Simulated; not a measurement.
A ladder of methods for BNH2O (SMILES BN=O)

The species is BNH2O (5 atoms), meant as a singlet with charge 0. As SMILES, `BN=O`. The coordinates come from a GFN2-xTB relaxation.

```xyz
5

B    -0.3033    0.3847   -0.2065
N     0.4352   -0.5521    0.2969
O     1.1137   -1.4154    0.7602
H    -1.1589    0.0919   -0.9415
H    -0.0867    1.4908    0.0908
```

Quantity: the energy change with the B1–N2 bond stretched from 1.295 to 1.942 Å, in eV. The values are calculated.

```csv
level,kind,program,value (eV),less FCI/STO-3G,CPU time (all runs)
BLYP/STO-3G (restricted),GGA,unnamed code,3.05,-0.01,2 s
PBE/STO-3G (restricted),GGA,unnamed code,3.29,+0.23,2 s
r2SCAN/STO-3G (restricted),meta-GGA,unnamed code,3.51,+0.45,4.9 s
BHLYP/STO-3G (restricted),global hybrid,unnamed code,3.95,+0.89,2 s
PBE0/STO-3G (restricted),global hybrid,unnamed code,3.72,+0.66,2 s
CAM-B3LYP/STO-3G (restricted),range-separated hybrid,unnamed code,3.75,+0.69,2.3 s
CCSD/STO-3G (restricted),coupled cluster or CI,unnamed code,3.54,+0.48,0.31 s
CCSDT(Q)/STO-3G (restricted),coupled cluster or CI,unnamed code,2.98,-0.08,1.1 s
FCI/STO-3G,exact in the basis,unnamed code,3.06,0.00,2.8 min
```

FCI/STO-3G is exact within its basis and frozen core, so for wave-function methods in that basis the difference is their error; functionals converge differently with the basis, so for them it is only a difference. The first shape isn't each level's own minimum. The values span 2.98 to 3.95 eV. All rows use very small basis sets, so none should be taken for the real molecule's value. CPU times are rough (shared hosts).

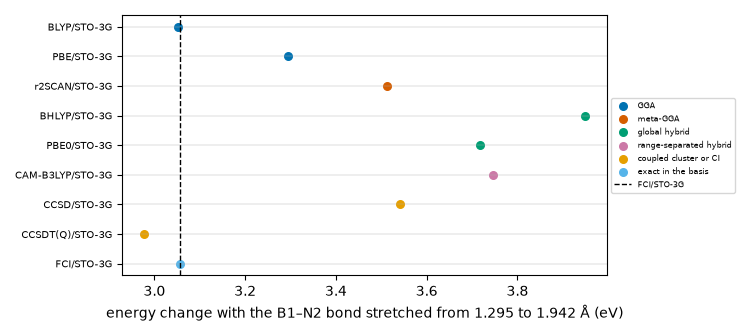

The values of the table, level by level.

Hardware for the timed runs behind this: one thread of Arm Neoverse V1. The machines were shared, and the program was a development build.
